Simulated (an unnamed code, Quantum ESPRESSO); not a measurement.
# honeycomb InAs, 2 layers, AA stacking: response to a perpendicular field, part 3 of 6

How does honeycomb InAs, 2 layers, AA stacking respond to a gate-like field without added charge?

Quantum ESPRESSO 7.5; plane-wave DFT, LDA, GBRV ultrasoft pseudopotentials; geometry and cross-check by the unnamed code with PAW datasets.

So far. Step 3 (SCF with pw.x: no field): The run needed 16 iterations to bring the estimated error under 1e-09 Ry; the largest force on any atom, held or free, is 0.26 eV/Å. Step 4 (Potential by pp.x): The vacuum is flat to 0.1 meV/Å, so its level is well defined. Inside the slab the curve depends on the local part of the pseudopotentials; only the vacuum level has a meaning of its own.

### 5. Band structure: no field

The density is frozen and the levels are solved along a path.

Input file f0.bands.in:

```
&control
  prefix = 'f0.bands'
  outdir = './out'
  pseudo_dir = './pseudo'
  calculation = 'bands'
  tefield = .true.
  dipfield = .true.
/
&system
  ibrav = 0
  nat = 4
  ntyp = 2
  ecutwfc = 40
  ecutrho = 200
  occupations = 'smearing'
  smearing = 'fd'
  degauss = 0.004
  edir = 3
  emaxpos = 0.97
  eopreg = 0.04
  eamp = 0.0
  nbnd = 24
/
&electrons
  conv_thr = 1e-07
  mixing_beta = 0.4
  electron_maxstep = 120
  mixing_mode = 'local-TF'
/
ATOMIC_SPECIES
  As  74.9216  as_lda_v1.uspp.F.UPF
  In  114.8180  in_lda_v1.4.uspp.F.UPF
CELL_PARAMETERS angstrom
  4.32491315612067 -0.00000000000000 -0.00000000000000
  -2.16245657806033 3.74548466236203 0.00000000000000
  -0.00000000000000 -0.00000000000000 21.62000000000000
ATOMIC_POSITIONS crystal
  As  0.666666666667 0.333333333333 0.382647495631
  In  0.333333333333 0.666666666667 0.415073543986
  As  0.666666666667 0.333333333333 0.584825317193
  In  0.333333333333 0.666666666667 0.617453643190
K_POINTS crystal_b
4
  0.0000000000 0.0000000000 0.0000000000 14
  0.5000000000 0.0000000000 0.0000000000 14
  0.3333333333 0.3333333333 0.0000000000 14
  0.0000000000 0.0000000000 0.0000000000 1
```

Started as:

```bash
$ cp -r out/f0.save out/f0.bands.save
$ cp out/f0.xml out/f0.bands.xml
$ OMP_NUM_THREADS=1 mpirun -n 4 pw.x -nk 4 -in f0.bands.in > f0.bands.out
```

The log of the run:

```text
[banner, memory and clock lines left out]
Program PWSCF v.7.5 starts

          URL

     Presently no symmetry can be used with electric field

     Atomic positions and unit cell read from directory:
     ./out/f0.bands.save/

     G-vector sticks info

     bravais-lattice index     =            0
     lattice parameter (alat)  =       8.1729  a.u.
     unit-cell volume          =    2363.4026 (a.u.)^3
     number of atoms/cell      =            4
     number of atomic types    =            2
     number of electrons       =        36.00
     number of Kohn-Sham states=           24
     kinetic-energy cutoff     =      40.0000  Ry
     charge density cutoff     =     200.0000  Ry
     Exchange-correlation=  SLA  PZ   NOGX NOGC
                           (   1   1   0   0   0   0   0)

     celldm(1)=   8.172901  celldm(2)=   0.000000  celldm(3)=   0.000000
     celldm(4)=   0.000000  celldm(5)=   0.000000  celldm(6)=   0.000000

     crystal axes: (cart. coord. in units of alat)
               a(1) = (   1.000000  -0.000000  -0.000000 )
               a(2) = (  -0.500000   0.866025   0.000000 )
               a(3) = (  -0.000000  -0.000000   4.998944 )

     reciprocal axes: (cart. coord. in units 2 pi/alat)
               b(1) = (  1.000000  0.577350  0.000000 )
               b(2) = (  0.000000  1.154701  0.000000 )
               b(3) = (  0.000000  0.000000  0.200042 )

     PseudoPot. # 1 for As read from file:
     ./pseudo/as_lda_v1.uspp.F.UPF
     Pseudo is Ultrasoft + core correction, Zval =  5.0
     Generated by new atomic code, or converted to UPF format
     Using radial grid of  875 points,  6 beta functions with:
                l(1) =   0
                l(2) =   0
                l(3) =   1
                l(4) =   1
                l(5) =   2
                l(6) =   2
     Q(r) pseudized with  8 coefficients,  rinner =    1.300   1.300   1.300
                                                       1.300   1.300

     PseudoPot. # 2 for In read from file:
     ./pseudo/in_lda_v1.4.uspp.F.UPF
     Pseudo is Ultrasoft + core correction, Zval = 13.0
     Generated by new atomic code, or converted to UPF format
     Using radial grid of  889 points,  6 beta functions with:
                l(1) =   0
                l(2) =   0
                l(3) =   1
                l(4) =   1
                l(5) =   2
                l(6) =   2
     Q(r) pseudized with  6 coefficients,  rinner =    1.400   1.400   1.400
                                                       1.400   1.400

     atomic species   valence    mass     pseudopotential
     As                5.00    74.92160     As( 1.00)
     In               13.00   114.81800     In( 1.00)

     No symmetry found

   Cartesian axes

     site n.     atom                  positions (alat units)
         1        As     tau(   1) = (   0.5000000   0.2886751   1.9128335  )
         2        In     tau(   2) = (  -0.0000000   0.5773503   2.0749295  )
         3        As     tau(   3) = (   0.5000000   0.2886751   2.9235092  )
         4        In     tau(   4) = (  -0.0000000   0.5773503   3.0866164  )

     number of k points=    43  Fermi-Dirac smearing, width (Ry)=  0.0040
                       cart. coord. in units 2pi/alat
        k(    1) = (   0.0000000   0.0000000   0.0000000), wk =   0.0465116
        k(    2) = (   0.0357143   0.0206197   0.0000000), wk =   0.0465116
        k(    3) = (   0.0714286   0.0412393   0.0000000), wk =   0.0465116
        k(    4) = (   0.1071429   0.0618590   0.0000000), wk =   0.0465116
        k(    5) = (   0.1428571   0.0824786   0.0000000), wk =   0.0465116
        k(    6) = (   0.1785714   0.1030983   0.0000000), wk =   0.0465116
        k(    7) = (   0.2142857   0.1237179   0.0000000), wk =   0.0465116
        k(    8) = (   0.2500000   0.1443376   0.0000000), wk =   0.0465116
        k(    9) = (   0.2857143   0.1649572   0.0000000), wk =   0.0465116
        k(   10) = (   0.3214286   0.1855769   0.0000000), wk =   0.0465116
        k(   11) = (   0.3571429   0.2061965   0.0000000), wk =   0.0465116
        k(   12) = (   0.3928571   0.2268162   0.0000000), wk =   0.0465116
        k(   13) = (   0.4285714   0.2474358   0.0000000), wk =   0.0465116
        k(   14) = (   0.4642857   0.2680555   0.0000000), wk =   0.0465116
        k(   15) = (   0.5000000   0.2886751   0.0000000), wk =   0.0465116
        k(   16) = (   0.4880952   0.3092948   0.0000000), wk =   0.0465116
        k(   17) = (   0.4761905   0.3299144   0.0000000), wk =   0.0465116
        k(   18) = (   0.4642857   0.3505341   0.0000000), wk =   0.0465116
        k(   19) = (   0.4523810   0.3711537   0.0000000), wk =   0.0465116
        k(   20) = (   0.4404762   0.3917734   0.0000000), wk =   0.0465116
        k(   21) = (   0.4285714   0.4123930   0.0000000), wk =   0.0465116
        k(   22) = (   0.4166667   0.4330127   0.0000000), wk =   0.0465116
        k(   23) = (   0.4047619   0.4536324   0.0000000), wk =   0.0465116
        k(   24) = (   0.3928571   0.4742520   0.0000000), wk =   0.0465116
        k(   25) = (   0.3809524   0.4948717   0.0000000), wk =   0.0465116
        k(   26) = (   0.3690476   0.5154913   0.0000000), wk =   0.0465116
        k(   27) = (   0.3571429   0.5361110   0.0000000), wk =   0.0465116
        k(   28) = (   0.3452381   0.5567306   0.0000000), wk =   0.0465116
        k(   29) = (   0.3333333   0.5773503   0.0000000), wk =   0.0465116
        k(   30) = (   0.3095238   0.5361110   0.0000000), wk =   0.0465116
        k(   31) = (   0.2857143   0.4948717   0.0000000), wk =   0.0465116
        k(   32) = (   0.2619048   0.4536324   0.0000000), wk =   0.0465116
        k(   33) = (   0.2380952   0.4123930   0.0000000), wk =   0.0465116
        k(   34) = (   0.2142857   0.3711537   0.0000000), wk =   0.0465116
        k(   35) = (   0.1904762   0.3299144   0.0000000), wk =   0.0465116
        k(   36) = (   0.1666667   0.2886751   0.0000000), wk =   0.0465116
        k(   37) = (   0.1428571   0.2474358   0.0000000), wk =   0.0465116
        k(   38) = (   0.1190476   0.2061965   0.0000000), wk =   0.0465116
        k(   39) = (   0.0952381   0.1649572   0.0000000), wk =   0.0465116
        k(   40) = (   0.0714286   0.1237179   0.0000000), wk =   0.0465116
        k(   41) = (   0.0476190   0.0824786   0.0000000), wk =   0.0465116
        k(   42) = (   0.0238095   0.0412393   0.0000000), wk =   0.0465116
        k(   43) = (   0.0000000   0.0000000   0.0000000), wk =   0.0465116

     Dense  grid:   112995 G-vectors     FFT dimensions: (  40,  40, 192)

     Smooth grid:    80997 G-vectors     FFT dimensions: (  36,  36, 180)

[...]
-16.0367 -15.9012 -15.8871 -15.8303 -15.7819 -15.5187 -15.3878 -15.3720
   -15.3145 -15.2644 -11.4496 -10.8841  -7.1811  -6.5876  -3.3207  -2.8225
    -2.7338  -1.8257  -0.6785   0.0308   0.7970   1.2610   3.7035   4.6552

          k = 0.4762 0.3299 0.0000 ( 10112 PWs)   bands (ev):

   -16.0363 -15.9012 -15.8873 -15.8301 -15.7823 -15.5182 -15.3879 -15.3722
   -15.3143 -15.2648 -11.4439 -10.8784  -7.1792  -6.5857  -3.4047  -2.8753
    -2.7347  -1.7930  -0.6727   0.0815   0.8721   1.3238   3.6949   4.4728

          k = 0.4643 0.3505 0.0000 ( 10118 PWs)   bands (ev):

   -16.0356 -15.9012 -15.8877 -15.8299 -15.7829 -15.5175 -15.3879 -15.3726
   -15.3141 -15.2654 -11.4345 -10.8691  -7.1763  -6.5827  -3.5257  -2.9806
    -2.7124  -1.7490  -0.6659   0.1543   0.9900   1.4346   3.6714   4.2937

          k = 0.4524 0.3712 0.0000 ( 10130 PWs)   bands (ev):

   -16.0347 -15.9013 -15.8883 -15.8295 -15.7838 -15.5165 -15.3880 -15.3731
   -15.3137 -15.2662 -11.4218 -10.8566  -7.1728  -6.5792  -3.6687  -3.1137
    -2.6819  -1.7014  -0.6603   0.2344   1.1462   1.5960   3.6170   4.1527

          k = 0.4405 0.3918 0.0000 ( 10130 PWs)   bands (ev):

   -16.0336 -15.9013 -15.8888 -15.8290 -15.7848 -15.5154 -15.3880 -15.3737
   -15.3132 -15.2673 -11.4062 -10.8411  -7.1691  -6.5755  -3.8221  -3.2597
    -2.6476  -1.6539  -0.6577   0.3078   1.3396   1.8037   3.5194   4.0708

          k = 0.4286 0.4124 0.0000 ( 10110 PWs)   bands (ev):

   -16.0324 -15.9012 -15.8893 -15.8284 -15.7859 -15.5142 -15.3880 -15.3743
   -15.3126 -15.2683 -11.3882 -10.8232  -7.1660  -6.5723  -3.9768  -3.4087
    -2.6106  -1.6081  -0.6589   0.3664   1.5688   2.0465   3.3921   4.0407

          k = 0.4167 0.4330 0.0000 ( 10104 PWs)   bands (ev):

   -16.0313 -15.9012 -15.8899 -15.8278 -15.7872 -15.5130 -15.3880 -15.3748
   -15.3120 -15.2695 -11.3685 -10.8036  -7.1641  -6.5702  -4.1259  -3.5532
    -2.5715  -1.5643  -0.6646   0.4086   1.8286   2.3071   3.2665   4.0402

          k = 0.4048 0.4536 0.0000 ( 10098 PWs)   bands (ev):

   -16.0302 -15.9011 -15.8904 -15.8271 -15.7884 -15.5119 -15.3880 -15.3754
   -15.3113 -15.2707 -11.3478 -10.7830  -7.1639  -6.5699  -4.2636  -3.6874
    -2.5310  -1.5229  -0.6747   0.4362   2.1099   2.5527   3.1837   4.0524

          k = 0.3929 0.4743 0.0000 ( 10098 PWs)   bands (ev):

   -16.0292 -15.9011 -15.8909 -15.8265 -15.7896 -15.5109 -15.3879 -15.3759
   -15.3107 -15.2719 -11.3271 -10.7625  -7.1659  -6.5717  -4.3855  -3.8067
    -2.4901  -1.4843  -0.6893   0.4522   2.3961   2.7080   3.2243   4.0661

          k = 0.3810 0.4949 0.0000 ( 10102 PWs)   bands (ev):

   -16.0285 -15.9009 -15.8913 -15.8259 -15.7907 -15.5101 -15.3878 -15.3763
   -15.3101 -15.2730 -11.3074 -10.7430  -7.1702  -6.5757  -4.4882  -3.9074
    -2.4505  -1.4492  -0.7073   0.4595   2.6039   2.8066   3.4200   4.0728

          k = 0.3690 0.5155 0.0000 ( 10102 PWs)   bands (ev):

   -16.0279 -15.9008 -15.8917 -15.8254 -15.7915 -15.5095 -15.3877 -15.3767
   -15.3096 -15.2738 -11.2899 -10.7256  -7.1763  -6.5816  -4.5693  -3.9871
    -2.4143  -1.4190  -0.7272   0.4605   2.6060   3.0562   3.6567   4.0700

          k = 0.3571 0.5361 0.0000 ( 10094 PWs)   bands (ev):

   -16.0276 -15.9006 -15.8919 -15.8250 -15.7922 -15.5091 -15.3876 -15.3769
   -15.3093 -15.2744 -11.2759 -10.7117  -7.1832  -6.5882  -4.6272  -4.0442
    -2.3843  -1.3951  -0.7463   0.4579   2.5688   3.3284   3.8209   4.0668

          k = 0.3452 0.5567 0.0000 ( 10086 PWs)   bands (ev):

   -16.0274 -15.9004 -15.8921 -15.8247 -15.7925 -15.5088 -15.3874 -15.3770
   -15.3090 -15.2748 -11.2665 -10.7024  -7.1891  -6.5938  -4.6617  -4.0782
    -2.3638  -1.3793  -0.7609   0.4544   2.5414   3.5690   3.8309   3.9900

          k = 0.3333 0.5774 0.0000 ( 10092 PWs)   bands (ev):

   -16.0273 -15.9004 -15.8921 -15.8247 -15.7927 -15.5088 -15.3874 -15.3771
   -15.3090 -15.2749 -11.2632 -10.6991  -7.1916  -6.5963  -4.6729  -4.0893
    -2.3562  -1.3737  -0.7668   0.4527   2.5318   3.7000   3.7973   3.9369

          k = 0.3095 0.5361 0.0000 ( 10090 PWs)   bands (ev):

   -16.0274 -15.9007 -15.8919 -15.8249 -15.7923 -15.5089 -15.3877 -15.3769
   -15.3092 -15.2745 -11.2786 -10.7144  -7.1759  -6.5810  -4.6308  -4.0476
    -2.3909  -1.3990  -0.7361   0.4641   2.5687   3.5128   3.6661   3.9958

          k = 0.2857 0.4949 0.0000 ( 10100 PWs)   bands (ev):

   -16.0273 -15.9018 -15.8912 -15.8256 -15.7916 -15.5089 -15.3886 -15.3763
   -15.3098 -15.2739 -11.3284 -10.7638  -7.1152  -6.5219  -4.5140  -3.9319
    -2.4961  -1.4773  -0.6350   0.5046   2.6639   3.2626   3.4500   3.7615

          k = 0.2619 0.4536 0.0000 ( 10112 PWs)   bands (ev):

   -16.0266 -15.9034 -15.8905 -15.8263 -15.7913 -15.5084 -15.3900 -15.3756
   -15.3105 -15.2737 -11.4133 -10.8479  -6.9947  -6.4043  -4.3374  -3.7571
    -2.6562  -1.6026  -0.4688   0.5722   2.7431   3.0637   3.2097   3.4886

          k = 0.2381 0.4124 0.0000 ( 10090 PWs)   bands (ev):

   -16.0248 -15.9053 -15.8900 -15.8267 -15.7918 -15.5069 -15.3918 -15.3750
   -15.3108 -15.2742 -11.5284 -10.9621  -6.8087  -6.2228  -4.1149  -3.5371
    -2.8451  -1.7600  -0.2572   0.6512   2.6166   2.9560   3.0495   3.2778

          k = 0.2143 0.3712 0.0000 ( 10090 PWs)   bands (ev):

   -16.0221 -15.9074 -15.8899 -15.8267 -15.7935 -15.5045 -15.3936 -15.3749
   -15.3108 -15.2761 -11.6649 -11.0975  -6.5595  -5.9807  -3.8591  -3.2869
    -3.0360  -1.9322  -0.0250   0.7217   2.3921   2.7267   2.8855   3.2957

          k = 0.1905 0.3299 0.0000 ( 10078 PWs)   bands (ev):

   -16.0184 -15.9093 -15.8905 -15.8263 -15.7963 -15.5013 -15.3953 -15.3753
   -15.3103 -15.2790 -11.8126 -11.2440  -6.2552  -5.6875  -3.5822  -3.2275
    -2.9988  -2.1035   0.1928   0.7723   2.1614   2.5107   2.6925   3.2882

          k = 0.1667 0.2887 0.0000 ( 10074 PWs)   bands (ev):

   -16.0143 -15.9108 -15.8917 -15.8255 -15.8000 -15.4976 -15.3965 -15.3764
   -15.3094 -15.2828 -11.9617 -11.3920  -5.9079  -5.3592  -3.3771  -3.2849
    -2.7179  -2.2601   0.3338   0.8218   1.9303   2.3171   2.5644   3.2070

          k = 0.1429 0.2474 0.0000 ( 10096 PWs)   bands (ev):

   -16.0101 -15.9117 -15.8937 -15.8243 -15.8041 -15.4941 -15.3970 -15.3782
   -15.3082 -15.2871 -12.1043 -11.5334  -5.5362  -5.0206  -3.4505  -3.0060
    -2.4419  -2.3828   0.3307   0.8872   1.7002   2.1769   2.5087   3.1255

          k = 0.1190 0.2062 0.0000 ( 10090 PWs)   bands (ev):

   -16.0065 -15.9117 -15.8963 -15.8229 -15.8080 -15.4912 -15.3966 -15.3805
   -15.3067 -15.2912 -12.2337 -11.6618  -5.1745  -4.7054  -3.4216  -2.7378
    -2.4742  -2.1673   0.2004   0.8747   1.4985   2.1288   2.5179   3.0746

          k = 0.0952 0.1650 0.0000 ( 10091 PWs)   bands (ev):

   -16.0039 -15.9108 -15.8991 -15.8214 -15.8116 -15.4892 -15.3953 -15.3831
   -15.3053 -15.2949 -12.3452 -11.7725  -4.8919  -4.4242  -3.2441  -2.5062
    -2.4770  -1.9307  -0.0176   0.6854   1.3567   2.1870   2.5775   3.0561

          k = 0.0714 0.1237 0.0000 ( 10085 PWs)   bands (ev):

   -16.0023 -15.9094 -15.9018 -15.8201 -15.8144 -15.4883 -15.3934 -15.3856
   -15.3038 -15.2979 -12.4351 -11.8617  -4.7507  -4.1540  -2.9433  -2.3769
    -2.2995  -1.7353  -0.3082   0.3541   1.2512   2.3124   2.6594   3.0481

          k = 0.0476 0.0825 0.0000 ( 10107 PWs)   bands (ev):

   -16.0017 -15.9078 -15.9040 -15.8190 -15.8165 -15.4880 -15.3915 -15.3877
   -15.3028 -15.3001 -12.5010 -11.9271  -4.7077  -3.9378  -2.5932  -2.1547
    -2.1048  -1.5906  -0.6589  -0.0540   1.1669   2.4373   2.7398   3.0237

          k = 0.0238 0.0412 0.0000 ( 10125 PWs)   bands (ev):

   -16.0016 -15.9065 -15.9055 -15.8183 -15.8177 -15.4882 -15.3901 -15.3891
   -15.3021 -15.3014 -12.5412 -11.9670  -4.7005  -3.8170  -2.2401  -2.0655
    -1.7260  -1.5022  -1.0286  -0.4807   1.1111   2.5043   2.8235   2.9239

          k = 0.0000 0.0000 0.0000 ( 10121 PWs)   bands (ev):

   -16.0015 -15.9060 -15.9060 -15.8181 -15.8181 -15.4882 -15.3896 -15.3896
   -15.3018 -15.3018 -12.5547 -11.9804  -4.7006  -3.7808  -2.0356  -2.0356
    -1.4725  -1.4725  -1.2478  -0.7363   1.0916   2.5197   2.8685   2.8685

     XML data file, pseudopotentials, collected wavefunctions

[key lines of the parts left out:]
Dipole field          0.0013 Ry au,
```

Hardware: 4 MPI ranks of Arm Neoverse V1, shared host.

Band numbers count within the set of bands kept for display. The electronic bands at the labelled points (eV, zero at the highest filled level of the SCF mesh; v1 is the highest filled band, c1 the lowest empty one):

| point | v4 | v3 | v2 | v1 | c1 | c2 | c3 | c4 |
| --- | --- | --- | --- | --- | --- | --- | --- | --- |
| Γ | -0.66 | -0.66 | -0.10 | -0.10 | 0.13 | 0.64 | 2.47 | 3.89 |
| M | -1.92 | -1.44 | -1.35 | -0.46 | 0.69 | 1.39 | 2.14 | 2.61 |
| K | -3.30 | -2.72 | -0.98 | 0.00 | 0.61 | 1.83 | 3.91 | 5.07 |
| Γ | -0.66 | -0.66 | -0.10 | -0.10 | 0.13 | 0.64 | 2.47 | 3.89 |

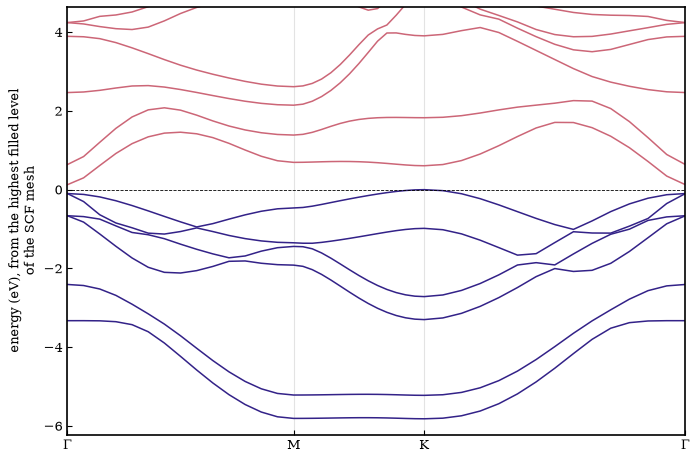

Electronic bands along the path; lines of filled and empty bands in two colours.

An edge by band count lies at the Fermi level or within reach of the smearing, so that band is partly filled.

Along this path the valence top lies at K and the conduction bottom at Γ.

### 6. Ground state: field 0.1 V/Å

eamp is the field in Hartree atomic units (1 a.u. = 51.42 V/Å). With dipfield on, it is the field in the vacuum beside an isolated sheet. The run starts from the density of the one before.

Input file f1.in:

```
&control
  prefix = 'f1'
  outdir = './out'
  pseudo_dir = './pseudo'
  calculation = 'scf'
  tprnfor = .true.
  tefield = .true.
  dipfield = .true.
/
&system
  ibrav = 0
  nat = 4
  ntyp = 2
  ecutwfc = 40
  ecutrho = 200
  occupations = 'smearing'
  smearing = 'fd'
  degauss = 0.004
  edir = 3
  emaxpos = 0.97
  eopreg = 0.04
  eamp = 0.00194469
/
&electrons
  conv_thr = 1e-09
  mixing_beta = 0.4
  electron_maxstep = 120
  mixing_mode = 'plain'
  startingpot = 'file'
/
ATOMIC_SPECIES
  As  74.9216  as_lda_v1.uspp.F.UPF
  In  114.8180  in_lda_v1.4.uspp.F.UPF
CELL_PARAMETERS angstrom
  4.32491315612067 -0.00000000000000 -0.00000000000000
  -2.16245657806033 3.74548466236203 0.00000000000000
  -0.00000000000000 -0.00000000000000 21.62000000000000
ATOMIC_POSITIONS crystal
  As  0.666666666667 0.333333333333 0.382647495631
  In  0.333333333333 0.666666666667 0.415073543986
  As  0.666666666667 0.333333333333 0.584825317193
  In  0.333333333333 0.666666666667 0.617453643190
K_POINTS automatic
  6 6 1 0 0 0
```

Started as:

```bash
$ cp -r out/f0.save out/f1.save
$ OMP_NUM_THREADS=1 mpirun -n 4 pw.x -nk 2 -in f1.in > f1.out
```

The log of the run:

```text
[banner, memory and clock lines left out]
Program PWSCF v.7.5 starts
[...]
number of electrons       =        36.00
     number of Kohn-Sham states=           22
     kinetic-energy cutoff     =      40.0000  Ry
     charge density cutoff     =     200.0000  Ry
[...]
number of k points=    20  Fermi-Dirac smearing, width (Ry)=  0.0040
[...]
Dense  grid:   112995 G-vectors     FFT dimensions: (  40,  40, 192)
[...]
The initial density is read from file :
[...]
negative rho (up, down):  2.963E-04 0.000E+00
[...]
Starting wfcs are   26 randomized atomic wfcs
[...]
negative rho (up, down):  2.970E-04 0.000E+00
[...]
estimated scf accuracy    <       0.00938816 Ry
[...]
negative rho (up, down):  2.953E-04 0.000E+00
[...]
estimated scf accuracy    <       0.05245523 Ry
[...]
negative rho (up, down):  2.959E-04 0.000E+00
[...]
estimated scf accuracy    <       0.00036184 Ry
[...]
negative rho (up, down):  2.962E-04 0.000E+00
[...]
estimated scf accuracy    <       0.00015763 Ry
[...]
negative rho (up, down):  2.965E-04 0.000E+00
[...]
estimated scf accuracy    <       0.00004451 Ry
[...]
negative rho (up, down):  2.968E-04 0.000E+00
[...]
estimated scf accuracy    <       0.00000120 Ry
[...]
negative rho (up, down):  2.968E-04 0.000E+00
[...]
estimated scf accuracy    <       0.00000079 Ry
[...]
negative rho (up, down):  2.969E-04 0.000E+00
[...]
estimated scf accuracy    <       0.00000001 Ry
[...]
negative rho (up, down):  2.969E-04 0.000E+00
[...]
estimated scf accuracy    <          2.1E-09 Ry
[...]
negative rho (up, down):  2.969E-04 0.000E+00
[...]
Computed dipole along edir(3) :
        Dipole                0.3644 Ry au,          0.9262 Debye
        Dipole field          0.0019 Ry au,
        E field amplitude [Ha a.u.]:  1.9447E-03
        Potential amp.        0.0006 Ry
        Total length         39.2216 bohr
[...]
the Fermi energy is    -1.2661 ev
!    total energy              =    -345.73771375 Ry
     estimated scf accuracy    <          7.4E-10 Ry
     smearing contrib. (-TS)   =      -0.00035021 Ry
     internal energy E=F+TS    =    -345.73736354 Ry
[...]
one-electron contribution =    -923.17908557 Ry
     hartree contribution      =     475.27667691 Ry
     xc contribution           =    -136.35390497 Ry
     ewald contribution        =     238.51966133 Ry
     electric field correction =      -0.00071125 Ry
     convergence has been achieved in  10 iterations
     negative rho (up, down):  2.969E-04 0.000E+00
[...]
Total force =     0.017149     Total SCF correction =     0.000108
[...]
```

Read from the output:

```
free energy                          : -4704.0012 eV
energy at zero smearing              : -4703.9989 eV
Fermi energy                         : -1.266 eV
dipole along the normal              : 0.1928 e·Å
conduction bottom, on the run's zero : -1.216 eV
gap by band count                    : 0.1581 eV
```

The dipole goes from 0.1276 to 0.1928 e Å, 0.6527 e Å per V/Å.

[end of part 3 of 6]

[Logs are printed without paths, hosts, clocks, repeated set-up lines and the standing remarks that a program may print on its own settings, such as how far it seeks lower states.]

[Hosts, paths, dates, database ids (printed as entryN), source tags and the programs' standing remarks are cut or masked in the printed files.]

[Maps of the electrostatic potential energy from the unnamed code leave out the sawtooth potential of an applied field or a dipole correction, so their vacuum need not be flat; planar profiles and work functions include it.]
